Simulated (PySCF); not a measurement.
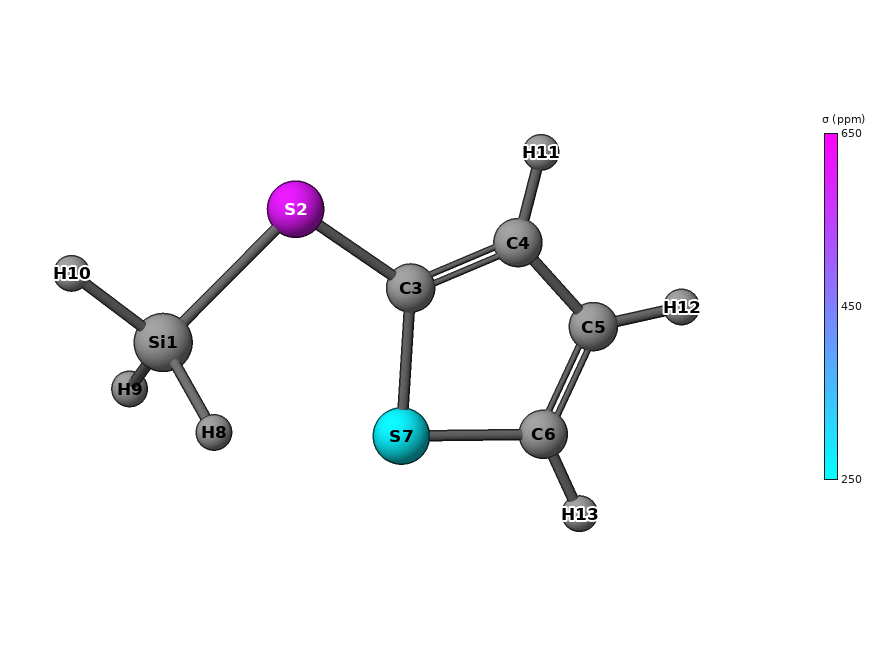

Atoms are coloured by their isotropic NMR shieldings (S only, the others grey). The computed structure is the end point of a GFN2-xTB optimisation. No frequency run is at hand to confirm it as a minimum. Level of theory: GIAO PBE0/pcSseg-1 NMR shielding, non-relativistic, gas phase (PySCF 2.14.0).

Give the isotropic NMR shieldings of the S atoms atom by atom.

| atom | σ (ppm) |
| --- | --- |
| S2 | 608.3 |
| S7 | 270.2 |

The geometry is semi-empirical. Around Si such bond lengths and angles can be off by a tenth of an ångström or more and by several degrees, and values that hang on the shape move with them.

Timing: the PBE0/pcSseg-1 NMR shielding run behind this (13 atoms in its input) took 22 s on one thread (processor not recorded).
